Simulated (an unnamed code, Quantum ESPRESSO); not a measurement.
# Fe(110), 4 layers, one monolayer of F on longbridge sites: capacitance across a vacuum gap, part 2 of 7

Wanted: the capacitance of Fe(110), 4 layers, one monolayer of F on longbridge sites by the effective screening medium.

Quantum ESPRESSO 7.5; plane-wave DFT, PBE, GBRV ultrasoft pseudopotentials; geometry by the unnamed code with PAW datasets.

So far. Step 2 (Geometry from the unnamed code): The relaxation lowers the energy by 26 meV an atom. Held were the atoms numbered 1 and 2; the forces quoted are those on the free ones.

## (3) SCF with pw.x: charge -0.0175 e

ESM with bc3 puts vacuum below and a metal electrode at the cell's upper end, z = c/2, which holds the counter charge and sets the zero of potential. tot_charge counts missing electrons, so a negative value adds electrons. The energies and forces that the log prints for charged cells are not used here.

Level of this step: plane-wave DFT, PBE, GBRV ultrasoft pseudopotentials (Quantum ESPRESSO 7.5).

q0.in reads:

```
&control
  prefix = 'q0'
  outdir = './out'
  pseudo_dir = './pseudo'
  calculation = 'scf'
  tprnfor = .true.
/
&system
  ibrav = 0
  nat = 5
  ntyp = 2
  ecutwfc = 40
  ecutrho = 200
  occupations = 'smearing'
  smearing = 'mv'
  degauss = 0.02
  assume_isolated = 'esm'
  esm_bc = 'bc3'
  tot_charge = -0.0175
  nspin = 2
  starting_magnetization(1) = 0.42
/
&electrons
  conv_thr = 1e-08
  mixing_beta = 0.4
  electron_maxstep = 120
  mixing_mode = 'local-TF'
/
ATOMIC_SPECIES
  Fe  55.8450  fe_pbe_v1.5.uspp.F.UPF
  F   18.9984  f_pbe_v1.4.uspp.F.UPF
CELL_PARAMETERS angstrom
  2.02939646200000 -1.43500000000000 0.00000000000000
  2.02939646200000 1.43500000000000 0.00000000000000
  0.00000000000000 0.00000000000000 24.08818938600000
ATOMIC_POSITIONS crystal
  Fe  0.000000000000 0.000000000000 -0.013349917681
  Fe  0.500000000000 0.500000000000 0.070898691919
  Fe  0.000000000000 0.000000000000 0.153974915719
  Fe  0.500000000000 0.500000000000 0.237939802866
  F   0.000000000000 0.000000000000 0.294400514366
K_POINTS automatic
  12 12 1 0 0 0
```

Launch:

```console
OMP_NUM_THREADS=1 mpirun -n 4 pw.x -nk 4 -in q0.in > q0.out
```

The log of the run:

```text
Program PWSCF v.7.5 starts
[citation notice left out]

     Parallel version (MPI & OpenMP), running on       4 processor cores
     Number of MPI processes:                 4
     Threads/MPI process:                     1

     MPI processes distributed on     1 nodes
[...]
Current dimensions of program PWSCF are:
     Max number of different atomic species (ntypx) = 10
     Max number of k-points (npk) =  40000
     Max angular momentum in pseudopotentials (lmaxx) =  4
     Message from routine setup:
     using ibrav=0 with symmetry is DISCOURAGED, use correct ibrav instead

     K-points division:     npool     =       4
     Subspace diagonalization in iterative solution of the eigenvalue problem:
     a serial algorithm will be used

     G-vector sticks info
     --------------------
     sticks:   dense  smooth     PW     G-vecs:    dense   smooth      PW
     Sum         333     265     91                45313    32419    6489

     Using Slab Decomposition

     bravais-lattice index     =            0
     lattice parameter (alat)  =       4.6969  a.u.
     unit-cell volume          =     946.7810 (a.u.)^3
     number of atoms/cell      =            5
     number of atomic types    =            2
     number of electrons       =        71.02
     number of Kohn-Sham states=           43
     kinetic-energy cutoff     =      40.0000  Ry
     charge density cutoff     =     200.0000  Ry
     scf convergence threshold =      1.0E-08
     mixing beta               =       0.4000
     number of iterations used =            8  local-TF  mixing
     Exchange-correlation=  SLA  PW   PBX  PBC
                           (   1   4   3   4   0   0   0)

     Effective Screening Medium Method
     =================================
     Boundary Conditions: Vacuum-Slab-Metal
     total charge in unit cell        =  -0.0175
     grid points for fit at edges     =        4

     celldm(1)=   4.696901  celldm(2)=   0.000000  celldm(3)=   0.000000
     celldm(4)=   0.000000  celldm(5)=   0.000000  celldm(6)=   0.000000

     crystal axes: (cart. coord. in units of alat)
               a(1) = (   0.816497  -0.577350   0.000000 )
               a(2) = (   0.816497   0.577350   0.000000 )
               a(3) = (   0.000000   0.000000   9.691514 )

     reciprocal axes: (cart. coord. in units 2 pi/alat)
               b(1) = (  0.612372 -0.866025  0.000000 )
               b(2) = (  0.612372  0.866025 -0.000000 )
               b(3) = ( -0.000000  0.000000  0.103183 )

     PseudoPot. # 1 for Fe read from file:
     ./pseudo/fe_pbe_v1.5.uspp.F.UPF
     Pseudo is Ultrasoft + core correction, Zval = 16.0
     Generated by new atomic code, or converted to UPF format
     Using radial grid of  861 points,  6 beta functions with:
                l(1) =   0
                l(2) =   0
                l(3) =   1
                l(4) =   1
                l(5) =   2
                l(6) =   2
     Q(r) pseudized with  8 coefficients,  rinner =    1.000   1.000   1.000
                                                       1.000   1.000

     PseudoPot. # 2 for F  read from file:
     ./pseudo/f_pbe_v1.4.uspp.F.UPF
     Pseudo is Ultrasoft, Zval =  7.0
     Generated by new atomic code, or converted to UPF format
     Using radial grid of  799 points,  4 beta functions with:
                l(1) =   0
                l(2) =   0
                l(3) =   1
                l(4) =   1
     Q(r) pseudized with  8 coefficients,  rinner =    0.950   0.950   0.950

     atomic species   valence    mass     pseudopotential
     Fe               16.00    55.84500     Fe( 1.00)
     F                 7.00    18.99840     F ( 1.00)

     Starting magnetic structure
     atomic species   magnetization
     Fe              0.420
     F               0.000

      4 Sym. Ops. (no inversion) found

   Cartesian axes

     site n.     atom                  positions (alat units)
         1        Fe     tau(   1) = (   0.0000000   0.0000000  -0.1293809  )
         2        Fe     tau(   2) = (   0.8164966   0.0000000   0.6871157  )
         3        Fe     tau(   3) = (   0.0000000   0.0000000   1.4922501  )
         4        Fe     tau(   4) = (   0.8164966   0.0000000   2.3059969  )
         5        F      tau(   5) = (   0.0000000   0.0000000   2.8531867  )

     number of k points=    43  Marzari-Vanderbilt smearing, width (Ry)=  0.0200
                       cart. coord. in units 2pi/alat
        k(    1) = (   0.0000000   0.0000000   0.0000000), wk =   0.0069444
        k(    2) = (   0.0510310   0.0721688   0.0000000), wk =   0.0277778
        k(    3) = (   0.1020621   0.1443376   0.0000000), wk =   0.0277778
        k(    4) = (   0.1530931   0.2165064   0.0000000), wk =   0.0277778
        k(    5) = (   0.2041241   0.2886751   0.0000000), wk =   0.0277778
        k(    6) = (   0.2551552   0.3608439   0.0000000), wk =   0.0277778
        k(    7) = (  -0.3061862  -0.4330127   0.0000000), wk =   0.0138889
        k(    8) = (   0.1020621  -0.0000000   0.0000000), wk =   0.0138889
        k(    9) = (   0.1530931   0.0721688   0.0000000), wk =   0.0277778
        k(   10) = (   0.2041241   0.1443376   0.0000000), wk =   0.0277778
[...]
k(   43) = (  -0.6123724   0.0000000   0.0000000), wk =   0.0069444

     Dense  grid:    45313 G-vectors     FFT dimensions: (  24,  24, 216)

     Smooth grid:    32419 G-vectors     FFT dimensions: (  20,  20, 192)

     Check: negative core charge=   -0.000032
     Generating pointlists ...
     new r_m :   0.3281 (alat units)  1.5412 (a.u.) for type    1
     new r_m :   0.3281 (alat units)  1.5412 (a.u.) for type    2

     Initial potential from superposition of free atoms

     starting charge      67.0000, renormalised to      71.0175

     negative rho (up, down):  2.871E-04 1.380E-04
     Starting wfcs are   56 randomized atomic wfcs

     Self-consistent Calculation

     iteration #  1     ecut=    40.00 Ry     beta= 0.40
     Davidson diagonalization with overlap
     c_bands:  4 eigenvalues not converged
     c_bands:  5 eigenvalues not converged
     c_bands:  4 eigenvalues not converged
     c_bands:  3 eigenvalues not converged
     c_bands:  3 eigenvalues not converged
     c_bands:  1 eigenvalues not converged
     c_bands:  4 eigenvalues not converged
[...]
total magnetization       =    10.73 Bohr mag/cell
     absolute magnetization    =    11.21 Bohr mag/cell

     iteration # 49     ecut=    40.00 Ry     beta= 0.40
[...]
negative rho (up, down):  5.037E-04 9.697E-04

[...]
total energy              =   -1049.94392804 Ry
     estimated scf accuracy    <       0.00000557 Ry

     total magnetization       =    10.73 Bohr mag/cell
     absolute magnetization    =    11.21 Bohr mag/cell

     iteration # 50     ecut=    40.00 Ry     beta= 0.40
[...]
negative rho (up, down):  4.910E-04 9.575E-04

[...]
total energy              =   -1049.94423762 Ry
     estimated scf accuracy    <       0.00000101 Ry

     total magnetization       =    10.73 Bohr mag/cell
     absolute magnetization    =    11.21 Bohr mag/cell

     iteration # 51     ecut=    40.00 Ry     beta= 0.40
[...]
c_bands:  2 eigenvalues not converged
[...]
negative rho (up, down):  4.943E-04 9.603E-04

[...]
total energy              =   -1049.94428793 Ry
     estimated scf accuracy    <       0.00000032 Ry

     total magnetization       =    10.73 Bohr mag/cell
     absolute magnetization    =    11.21 Bohr mag/cell

     iteration # 52     ecut=    40.00 Ry     beta= 0.40
[...]
c_bands:  1 eigenvalues not converged
[...]
negative rho (up, down):  4.958E-04 9.611E-04

[...]
total energy              =   -1049.94432621 Ry
     estimated scf accuracy    <       0.00000009 Ry

     total magnetization       =    10.73 Bohr mag/cell
     absolute magnetization    =    11.21 Bohr mag/cell

     iteration # 53     ecut=    40.00 Ry     beta= 0.40
[...]
negative rho (up, down):  4.930E-04 9.584E-04

[...]
total energy              =   -1049.94425167 Ry
     estimated scf accuracy    <       0.00000004 Ry

     total magnetization       =    10.73 Bohr mag/cell
     absolute magnetization    =    11.21 Bohr mag/cell

     iteration # 54     ecut=    40.00 Ry     beta= 0.40
[...]
negative rho (up, down):  4.928E-04 9.581E-04

[...]
total energy              =   -1049.94422564 Ry
     estimated scf accuracy    <       0.00000001 Ry

     total magnetization       =    10.73 Bohr mag/cell
     absolute magnetization    =    11.21 Bohr mag/cell

     iteration # 55     ecut=    40.00 Ry     beta= 0.40
[...]
negative rho (up, down):  4.904E-04 9.557E-04

[...]
total energy              =   -1049.94418885 Ry
     estimated scf accuracy    <       0.00000001 Ry

     total magnetization       =    10.73 Bohr mag/cell
     absolute magnetization    =    11.21 Bohr mag/cell

     iteration # 56     ecut=    40.00 Ry     beta= 0.40
[...]
negative rho (up, down):  4.845E-04 9.496E-04

     Magnetic moment per site  (integrated on atomic sphere of radius R)
     atom   1 (R=0.328)  charge= 13.1946  magn=  2.5467
     atom   2 (R=0.328)  charge= 13.1929  magn=  2.3543
     atom   3 (R=0.328)  charge= 13.1937  magn=  2.3092
     atom   4 (R=0.328)  charge= 13.1810  magn=  2.8524
     atom   5 (R=0.328)  charge=  6.4530  magn=  0.1372

[...]
End of self-consistent calculation

 ------ SPIN UP ------------

          k = 0.0000 0.0000 0.0000 (  4061 PWs)   bands (ev):

   -94.0403 -93.4060 -93.2557 -93.2048 -60.1635 -59.9787 -59.8092 -59.5994
   -59.3358 -59.2790 -59.1930 -59.1811 -59.1470 -59.1142 -59.1116 -59.0710
   -29.1491 -13.1885 -12.3839 -11.1621 -10.1090  -9.8320  -8.7906  -8.6514
    -8.3508  -7.9852  -7.8737  -7.7963  -7.6000  -7.5842  -7.3076  -7.2425
    -6.8826  -6.8292  -6.5412  -6.4166  -6.3252  -6.3000  -6.2463  -6.1778
    -6.0882  -5.7534  -5.2502

          k = 0.0510 0.0722 0.0000 (  4065 PWs)   bands (ev):

   -94.0380 -93.4036 -93.2531 -93.2031 -60.1610 -59.9878 -59.8190 -59.5963
   -59.3384 -59.2831 -59.2033 -59.1948 -59.1414 -59.1269 -59.1166 -59.0799
   -29.1044 -13.0002 -12.2206 -11.0241 -10.0185  -9.8766  -8.8726  -8.6333
    -8.3346  -8.0130  -7.8975  -7.8552  -7.6266  -7.4971  -7.4731  -7.1963
    -6.9673  -6.8119  -6.5312  -6.4759  -6.3846  -6.3247  -6.2725  -6.1814
    -6.0367  -5.8782  -5.3066

          k = 0.1021 0.1443 0.0000 (  4063 PWs)   bands (ev):

   -94.0318 -93.3973 -93.2460 -93.1984 -60.1543 -60.0172 -59.8411 -59.5881
   -59.3534 -59.2964 -59.2348 -59.2173 -59.1658 -59.1393 -59.1252 -59.0933
   -28.9803 -12.4752 -11.7674 -10.7761 -10.1526  -9.5275  -9.1408  -8.6313
    -8.3073  -8.0674  -7.9599  -7.8427  -7.8123  -7.6890  -7.3789  -7.2436
    -6.9620  -6.7992  -6.7082  -6.5120  -6.3941  -6.3243  -6.2463  -6.1611
    -5.8883  -5.8680  -4.9527

          k = 0.1531 0.2165 0.0000 (  4055 PWs)   bands (ev):

   -94.0234 -93.3886 -93.2363 -93.1921 -60.1452 -60.0662 -59.8620 -59.5779
   -59.3952 -59.3156 -59.2857 -59.2284 -59.2133 -59.1553 -59.1234 -59.0994
   -28.8052 -11.7928 -11.1869 -10.9530  -9.9588  -9.4098  -9.1078  -8.7133
    -8.3206  -8.2173  -8.0852  -7.8927  -7.7799  -7.6161  -7.6018  -7.1623
    -6.7580  -6.6003  -6.5773  -6.4369  -6.3443  -6.2934  -6.1906  -6.0828
    -5.9248  -5.6437  -4.2834

          k = 0.2041 0.2887 0.0000 (  4058 PWs)   bands (ev):

   -94.0149 -93.3798 -93.2264 -93.1859 -60.1363 -60.1219 -59.8756 -59.5696
   -59.4506 -59.3495 -59.3375 -59.2474 -59.2236 -59.1728 -59.1209 -59.1017
   -28.6233 -11.7665 -11.0021 -10.3808  -9.7968  -9.6574  -9.0967  -8.5819
    -8.4410  -8.2992  -8.2401  -7.8283  -7.7778  -7.5632  -7.0512  -6.9919
    -6.7060  -6.4587  -6.3099  -6.2384  -6.1699  -6.0689  -5.9535  -5.9272
    -5.8439  -5.2873  -3.4836

          k = 0.2552 0.3608 0.0000 (  4041 PWs)   bands (ev):

   -94.0087 -93.3734 -93.2189 -93.1815 -60.1651 -60.1298 -59.8828 -59.5662
   -59.4943 -59.3840 -59.3766 -59.2560 -59.2159 -59.1888 -59.1198 -59.1027
   -28.4854 -12.1525 -10.7385  -9.8944  -9.8832  -9.7228  -9.1978  -8.6165
    -8.4404  -8.3950  -8.3516  -7.6905  -7.5808  -7.4607  -6.9266  -6.6989
    -6.4079  -6.3559  -6.2278  -6.1928  -6.0622  -5.9208  -5.6496  -5.4457
    -4.8748  -4.7843  -2.7888

[...]
the Fermi energy is    -5.1244 ev

!    total energy              =   -1049.94420212 Ry
     estimated scf accuracy    <          3.7E-09 Ry
     smearing contrib. (-TS)   =       0.00466983 Ry
     internal energy E=F+TS    =   -1049.94887195 Ry

     The total energy is F=E-TS. E is the sum of the following terms:
     one-electron contribution =  -86195.32417227 Ry
     hartree contribution      =   43083.44713813 Ry
     xc contribution           =    -126.32281161 Ry
     ewald contribution        =   42188.25097380 Ry

     total magnetization       =    10.73 Bohr mag/cell
     absolute magnetization    =    11.21 Bohr mag/cell

     convergence has been achieved in  56 iterations

     negative rho (up, down):  4.845E-04 9.496E-04

     Forces acting on atoms (cartesian axes, Ry/au):

     atom    1 type  1   force =     0.00000000    0.00000000    0.00647908
     atom    2 type  1   force =     0.00000000    0.00000000   -0.00824381
     atom    3 type  1   force =     0.00000000    0.00000000   -0.00174839
     atom    4 type  1   force =     0.00000000    0.00000000   -0.00298166
     atom    5 type  2   force =     0.00000000    0.00000000    0.00633910

     Total force =     0.012731     Total SCF correction =     0.000447

[...]
=------------------------------------------------------------------------------=
   JOB DONE.
=------------------------------------------------------------------------------=
[...]
```

This step gave:

* Fermi energy: -5.124 eV
* magnetization: 10.73 μB
* absolute magnetization: 11.21 μB
* site moments: 2.547, 2.354, 2.309, 2.852, 0.1372 μB
* vacuum line at the lower end of the cell, over the Fermi level: 4.765 eV
* slope of the potential above: -0.5435 eV/Å
* vacuum line at the upper end of the cell, over the Fermi level: 5.124 eV

The potential energy, planar mean oscillates, so the rows of the table below give means over windows of 1.95 Å about each position, cut where the curve ends. Its maxima inside the range that stand out by 2 % of the span (Å: eV): 0.7: -0.856, 2.7: -0.981, 4.7: -0.938, 6.6: -3.97, 8.5: 6.95. Its minima: -0.3: -24.6, 1.7: -24.4, 3.7: -24.4, 5.7: -25.1, 7.0: -8.06.

Electrostatic potential energy of an electron; zero at the Fermi level. Table of potential energy, planar mean by z; means over each step:

```csv
z (Å),"potential energy, planar mean (eV)"
-11.06,4.77
-9.12,4.77
-7.17,4.77
-5.22,4.76
-3.27,4.68
-1.32,-3.93
0.63,-10.6
2.58,-10.9
4.53,-10.9
6.48,-11.4
8.43,6.14
10.38,6.03
```

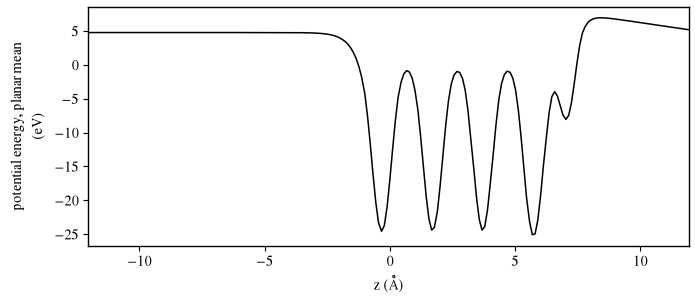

Potential energy, planar mean against z.

Routines nest. By routine:

```csv
routine,calls
PWSCF,1
electrons,1
c_bands,56
cegterg,1264
h_psi,6250
vloc_psi,6250
fftw,336280
sum_band,56
calbec,7570
add_vuspsi,6250
h_psi:calbec,6250
s_psi,6250
cdiaghg,6217
mix_rho,56
```

The run needed 56 iterations to bring the estimated error under 1e-08 Ry. The cell keeps a moment of 10.7 μB.

Inside the slab this potential holds the local part of the pseudopotentials, which can be repulsive at the nuclei; only its value in the vacuum has a meaning of its own.

Gauss's law asks for a slope of 180.95 q/A = -0.544 eV/Å in the gap; the run gives -0.544.

[end of part 2 of 7]

[Logs are printed without paths, hosts, clocks, repeated set-up lines and the standing remarks that a program may print on its own settings, such as how far it seeks lower states.]

[Hosts, paths, dates, database ids (printed as entryN), source tags and the programs' standing remarks are cut or masked in the printed files.]

[Maps of the electrostatic potential energy from the unnamed code leave out the sawtooth potential of an applied field or a dipole correction, so their vacuum need not be flat; planar profiles and work functions include it.]
